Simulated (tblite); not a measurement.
# C2H4OSi (SMILES O=C1C[SiH2]1) at GFN2-xTB

Aim: the energy change on altering one bond length of C2H4OSi at GFN2-xTB, from 2 runs. Input form: a Python script.

The calculation is run with tblite 0.8.0.

17 further runs of the same task are left out: 17 set aside as unsound or not needed.

## 1. The molecule

C2H4OSi has 8 atoms, charge 0, and is taken as a singlet. As SMILES, `O=C1C[SiH2]1`. Geometry: optimised at GFN2-xTB.

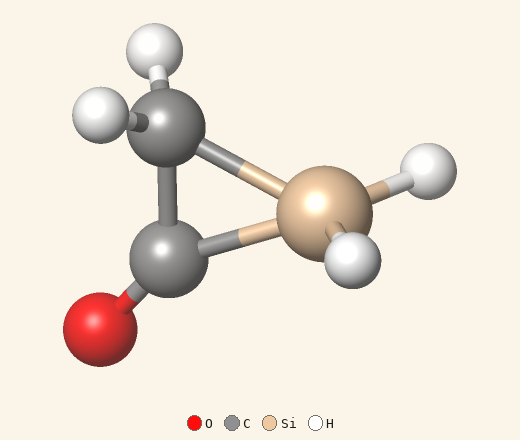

The structure, seen from a chosen angle (oxygen red, carbon grey, silicon light orange, hydrogen white).

## 2. Vibrational wavenumbers at GFN2-xTB

Contents of geom.xyz:

```xyz
8

O     -0.468860     0.597806     2.120160
C     -0.242994     0.250263     0.998622
C      0.561584     0.692260    -0.182163
Si    -0.440487    -0.910446    -0.472343
H      1.635290     0.671911    -0.039666
H      0.258617     1.637249    -0.616637
H     -1.617664    -0.792370    -1.308607
H      0.314523    -2.146663    -0.499356
```

Contents of xtb_job.py:

```python
# GFN2-xTB harmonic vibrations
import json
import numpy as np
from tblite.interface import Calculator
from tblite.interface import symbols_to_numbers
from ase.data import atomic_masses

symbols = list(map(str, np.loadtxt("geom.xyz", skiprows=2, usecols=0, dtype=str, ndmin=1)))
numbers = np.array(symbols_to_numbers(symbols))
positions = np.loadtxt("geom.xyz", skiprows=2, usecols=(1, 2, 3), ndmin=2) / 0.52917721

calculator = Calculator("GFN2-xTB", numbers, positions, charge=0, uhf=0)
calculator.set("verbosity", 0)
calculator.set("accuracy", 0.01)
wfn = calculator.singlepoint()
h = 0.005  # bohr
n = positions.size
H, D = np.zeros((n, n)), np.zeros((n, 3))
for a in range(n):
    g, d = [], []
    for sign in (1, -1):
        x = positions.ravel().copy()
        x[a] += sign * h
        calculator.update(x.reshape(-1, 3))
        y = calculator.singlepoint()
        g.append(y.get('gradient').ravel())
        d.append(y.get('dipole'))
    H[a], D[a] = (g[0] - g[1]) / (2 * h), (d[0] - d[1]) / (2 * h)
mass = np.repeat(atomic_masses[numbers], 3)
H = (H + H.T) / 2 / np.sqrt(np.outer(mass, mass))
# project out translations and rotations
com = positions - atomic_masses[numbers] @ positions / atomic_masses[numbers].sum()
T = [np.tile(v, len(numbers)) for v in np.eye(3)] + [np.cross(com, v).ravel() for v in np.eye(3)]
U, sv, _ = np.linalg.svd((np.array(T) * np.sqrt(mass)).T)
Q = U[:, (sv > 1e-3 * sv.max()).sum():]
w, V = np.linalg.eigh(Q.T @ H @ Q)
freq = np.sign(w) * np.sqrt(np.abs(w)) * 5140.487
inten = (((Q @ V).T / np.sqrt(mass)) @ D) ** 2
inten = inten.sum(axis=1) * 974.88
print(f"E = {wfn.get('energy'):.8f} Eh, max gradient {np.abs(wfn.get('gradient')).max():.2e} Eh/bohr")
print("mode   frequency/cm^-1   IR/(km/mol)")
for i, (v, s) in enumerate(zip(freq, inten), 1):
    print(f"{i:4d} {v:14.2f} {s:14.3f}")
zpe = freq[freq > 0].sum() / 2 / 219474.63
print(f"imaginary modes: {(freq < -10).sum()}, zero-point energy {zpe:.6f} Eh = {zpe * 627.5095:.4f} kcal/mol")
out = {k: np.asarray(wfn.get(k)).tolist() for k in ("energy", "gradient", "charges", "dipole", "orbital-energies", "orbital-occupations")}
out.update(symbols=symbols, positions=(positions * 0.529177210903).tolist(), frequencies=freq.tolist(), intensities=inten.tolist(), zpe=zpe)
json.dump(out, open("results.json", "w"))
```

On the command line:

```bash
python xtb_job.py
```

The log of the run:

```text
E = -12.02372516 Eh, max gradient 1.20e-05 Eh/bohr
mode   frequency/cm^-1   IR/(km/mol)
   1         116.80          3.561
   2         390.97         29.113
   3         407.90         38.164
   4         440.22          0.642
   5         501.27         93.722
   6         604.44         35.533
   7         640.96         57.753
   8         699.77         42.168
   9         728.39         95.906
  10         874.13         26.282
  11         962.38        203.506
  12        1011.50          9.913
  13        1366.09         19.915
  14        1875.90        445.436
  15        2382.85         77.739
  16        2391.21        435.515
  17        3031.88          5.069
  18        3037.08          5.947
imaginary modes: 0, zero-point energy 0.048898 Eh = 30.6840 kcal/mol
```

Wall time 0.45 s (1 thread of Intel Xeon at 2.70GHz, shared host).

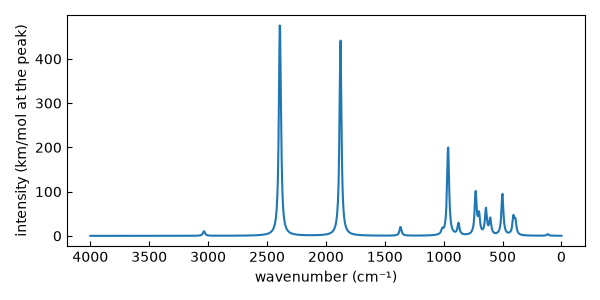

Harmonic infrared spectrum, unscaled, lines broadened by 10 cm⁻¹.

## 3. The distorted shape: energy and forces at GFN2-xTB

Contents of start.xyz:

```xyz
8

O     -0.162871    -0.169082     2.505408
C      0.016939    -0.482302     1.365398
C      0.830169    -0.046012     0.189708
Si    -0.175371    -1.646802    -0.103212
H      1.902069    -0.023232     0.342948
H      0.231130     1.613620    -0.642160
H     -1.324811    -1.507182    -0.973862
H      0.546429    -2.902282    -0.096192
```

Contents of run.py:

```python
"""GFN2-xTB energy and gradient"""
import json
import numpy as np
from tblite.interface import Calculator
from tblite.interface import symbols_to_numbers

symbols = list(map(str, np.loadtxt("start.xyz", skiprows=2, usecols=0, dtype=str, ndmin=1)))
numbers = np.array(symbols_to_numbers(symbols))
positions = np.loadtxt("start.xyz", skiprows=2, usecols=(1, 2, 3), ndmin=2) / 0.52917721

calc = Calculator("GFN2-xTB", numbers, positions, charge=0, uhf=0)
calc.set("verbosity", 0)
calc.set("accuracy", 0.1)
calc.add("spin-polarization", 1.0)
wfn = calc.singlepoint()

print(f"Total energy: {wfn.get('energy') * 27.211386:.8f} eV")
eps = np.atleast_2d(wfn.get("orbital-energies")) * 27.211386
occ = np.atleast_2d(wfn.get("orbital-occupations"))
filled = occ.sum(axis=0) if eps.shape[0] == 1 else occ[0]
homo = np.nonzero(filled > 0.5)[0].max()
print(f"HOMO {eps[0, homo]:.4f} eV")
if homo + 1 < eps.shape[1]:
    print(f"LUMO {eps[0, homo + 1]:.4f} eV, gap {eps[0, homo + 1] - eps[0, homo]:.4f} eV")
mu = wfn.get("dipole") * 2.541746
print(f"|mu|: {np.linalg.norm(mu):.4f} D, components " + " ".join(f"{c:.4f}" for c in mu))
q = wfn.get("charges")
g = wfn.get("gradient")
print("atom     charge      dE/dx        dE/dy        dE/dz   (Eh/bohr)")
for i, s in enumerate(symbols):
    print(f"{s:<2}{i + 1:<3} {q[i]:9.4f} {g[i, 0]:12.7f} {g[i, 1]:12.7f} {g[i, 2]:12.7f}")
print(f"gradient norm {np.linalg.norm(g):.6f} Eh/bohr")
out = {k: np.asarray(wfn.get(k)).tolist() for k in ("energy", "gradient", "charges", "dipole", "orbital-energies", "orbital-occupations")}
out.update(symbols=symbols, positions=(positions * 0.529177210903).tolist())
json.dump(out, open("results.json", "w"))
```

On the command line:

```bash
python run.py
```

The log of the run:

```text
Total energy: -324.34456252 eV
HOMO -9.7056 eV
LUMO -8.5526 eV, gap 1.1530 eV
|mu|: 3.6775 D, components 0.1338 -2.6679 -2.5275
atom     charge      dE/dx        dE/dy        dE/dz   (Eh/bohr)
O 1     -0.3093    0.0053124    0.0016056    0.0042242
C 2      0.1580   -0.0191058   -0.0180859    0.0015159
C 3     -0.1519    0.0356824   -0.0169860    0.0057445
Si4      0.3971   -0.0057930   -0.0081680    0.0096183
H 5      0.0664    0.0020538   -0.0076444    0.0031178
H 6     -0.0615   -0.0195001    0.0445805   -0.0233778
H 7     -0.0486    0.0009394    0.0016041   -0.0023385
H 8     -0.0502    0.0004110    0.0030941    0.0014955
gradient norm 0.074418 Eh/bohr
```

Wall time 0.23 s (1 thread of Intel Xeon at 2.70GHz, shared host).

## 4. What came out

Level: GFN2-xTB.

```
                                                         quantity         value
                                        first shape: total energy  -12.02373 Eh
                                       first shape: dipole moment        3.34 D
                                         first shape: HOMO energy      -9.44 eV
                                         first shape: LUMO energy      -7.40 eV
                                       first shape: HOMO–LUMO gap       2.04 eV
                            first shape: largest force on an atom    0.001 eV/Å
                          first shape: lowest harmonic wavenumber      117 cm⁻¹
                         first shape: highest harmonic wavenumber     3037 cm⁻¹
                                   first shape: zero-point energy  128.4 kJ/mol
                                    distorted shape: total energy  -11.91944 Eh
                                   distorted shape: dipole moment        3.68 D
                                     distorted shape: HOMO energy      -9.71 eV
                                     distorted shape: LUMO energy      -8.55 eV
                                   distorted shape: HOMO–LUMO gap       1.15 eV
                        distorted shape: largest force on an atom    2.776 eV/Å
energy change with the C3–H6 bond stretched from 1.083 to 1.951 Å      2.838 eV
```

In words: With the C3–H6 bond stretched from 1.083 to 1.951 Å the energy rises by 2.84 eV (274 kJ/mol). All 18 modes (first shape) are real, so the shape is a minimum at this level. Mulliken charges (first shape) run from -0.32 on O1 to +0.37 on Si4. Mulliken charges (distorted shape) run from -0.31 on O1 to +0.40 on Si4.
